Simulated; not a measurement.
# Si4Cl: the cost of one run

Method: DFT PBE, scalar-relativistic, plane waves, PAW, unless a step names another level.

6 further runs of the same task are left out: 6 set aside as unsound or not needed. Runs told in other sessions of the task aren't counted.

**1. Plan**

Pauling electronegativities: Si 1.90, Cl 3.16 (spread 1.26). No set of common oxidation states balances it. Tabulated atomic sizes suggest about 17 Å³/atom. 43 candidates were drawn, by swapping species into database cells of other compounds, at random by space group and Wyckoff sites, or by hand, as the table says:

```tsv
name	made from	space group no.	Wyckoff sites	atoms (primitive cell)	V (Å³/atom)
c01	database cell of TaTe4	103	Si 8d; Cl 2a	10	16.7
c02	built by hand: Fe4N (antiperovskite)	221	Si 3c, 1a; Cl 1b	5	17.2
c03	database cell of FeB4	58	Si 4g, 4g; Cl 2a	10	15.4
c04	random	107	Si 8c; Cl 2a	5	17.4
c05	random	64	Si 16g; Cl 4b	10	19.4
c06	random	139	Si 8h; Cl 2b	5	18.0
c07	database cell of NbBr4	12	Si 4i, 8j, 4i; Cl 4g	10	16.9
c08	random	65	Si 4j, 4f; Cl 2b	5	19.8
c09	random	191	Si 4h; Cl 1a	5	21.2
c10	random	11	Si 2a, 2c, 4f; Cl 2e	10	20.0
c11	random	10	Si 2k, 1c, 1h; Cl 1g	5	18.7
c12	random	162	Si 6k, 2c; Cl 2d	10	19.5
c13	random	44	Si 2a, 4d, 2a; Cl 2b	5	17.4
c14	built by hand: Cl-terminated Si(111) four-bilayer slab, one-slab stacking	164	Si 2d, 2d, 2d, 2c; Cl 2d	10	22.2
c15	database cell of H4C	217	Si 8c; Cl 2a	5	23.9
c16	random	227	Si 32e; Cl 8a	10	21.7
c17	database cell of SrAl4	139	Si 4d, 4e; Cl 2a	5	21.3
c18	database cell of CrFe4	69	Si 8i, 8i; Cl 4a	5	18.0
c19	database cell of CrGa4	229	Si 8c; Cl 2a	5	18.3
c20	random	58	Si 4f, 4g; Cl 2d	10	19.8
c21	database cell of SO4	216	Si 16e; Cl 4a	5	23.9
c22	database cell of BaTl4	12	Si 4i, 4i, 4i, 4i; Cl 4i	10	16.7
c23	random	123	Si 1d, 1c, 4l, 1a, 1b; Cl 2e	10	21.3
c24	database cell of NbF4	139	Si 4c, 4e; Cl 2a	5	19.5
c25	database cell of YbGa4	12	Si 4i, 4h; Cl 2a	5	18.5
c26	random	191	Si 3f, 1b; Cl 1a	5	19.9
c27	built by hand: Cl-terminated Si(111) four-bilayer slab, rhombohedral stacking	166	Si 6c, 6c, 6c, 6c; Cl 6c	10	22.2
c28	random	71	Si 8n; Cl 2b	5	20.9
c29	random	8	Si 4b, 4b; Cl 2a	5	20.3
c30	database cell of Ba4Rh	227	Si 32e; Cl 8b	10	23.9
c31	random	140	Si 8g, 8h; Cl 4b	10	17.1
c32	database cell of Mn4N	221	Si 1b, 3c; Cl 1a	5	16.7
c33	random	139	Si 8g; Cl 2b	5	17.2
c34	random	221	Si 3d, 1b; Cl 1a	5	17.4
c35	database cell of YbAu4	87	Si 8h; Cl 2a	5	16.7
c36	random	216	Si 24f, 4c, 4b; Cl 4a, 4d	10	20.8
c37	random	191	Si 4h; Cl 1b	5	20.8
c38	random	71	Si 8n; Cl 2a	5	21.4
c39	database cell of CrB4	71	Si 8l; Cl 2a	5	15.5
c40	random	99	Si 1a, 1b, 2c; Cl 1b	5	22.1
c41	random	2	Si 1c, 1d, 1a, 1h; Cl 1f	5	17.1
c42	random	160	Si 9b, 3a; Cl 3a	5	21.4
c43	built by hand: BaAl4	139	Si 4d, 4e; Cl 2a	5	17.1
```

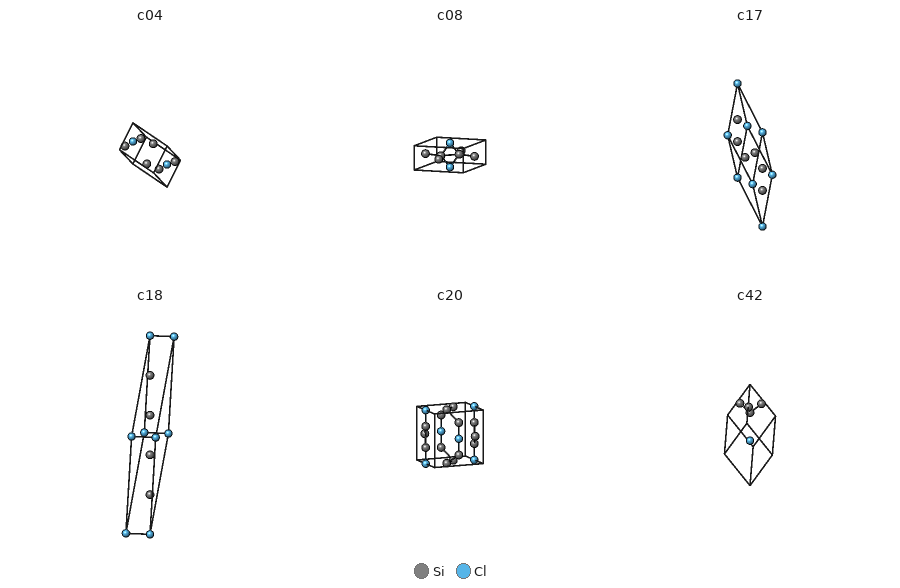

Some of the candidates, one cell each (silicon grey, chlorine blue).

**2. Screening run of c03**

The input, input.yaml:

```yaml
crystal:
  lattice:
    - [5.8826401, 0.0, 0.0]
    - [0.0, 6.80706242, 0.0]
    - [0.0, 0.0, 3.85327961]
  atoms:
    - { symbol: Si, position: [0.24869999, 0.3123, 0.0] }
    - { symbol: Si, position: [0.75130001, 0.6877, 0.0] }
    - { symbol: Si, position: [0.74869999, 0.1877, 0.5] }
    - { symbol: Si, position: [0.25130001, 0.8123, 0.5] }
    - { symbol: Si, position: [0.34110001, 0.12630001, 0.5] }
    - { symbol: Si, position: [0.65889999, 0.87369999, 0.5] }
    - { symbol: Si, position: [0.84110001, 0.37369999, 0.0] }
    - { symbol: Si, position: [0.15889999, 0.62630001, 0.0] }
    - { symbol: Cl, position: [0.0, 0.0, 0.0] }
    - { symbol: Cl, position: [0.5, 0.5, 0.5] }
basis:
  ecutwfc: 420
kpoints:
  mp_grid: { grid: [3, 3, 4] }
hamiltonian:
  xc: pbe
scf:
  occupations: { method: gaussian, width: 0.2 }
  lower_state_search: "off"
output:
  forces: true
  stress: true
  eigenvalues: true
relax:
  adjacent_minimum: "off"
  f_tol: 0.08
  max_steps: 16
  cell: { stress_tol: 0.8 }
```

Started as:

```console
$ dft run input.yaml --threads 1 --pin off --max-ram 2560MiB --backend cpu --events-out ev --progress --plain --runs-dir out
```

What time and memory should one allow on 1 thread of Intel Xeon 6975P-C (Granite Rapids), shared host?

About 17 s, with a peak of 0.45 GiB.
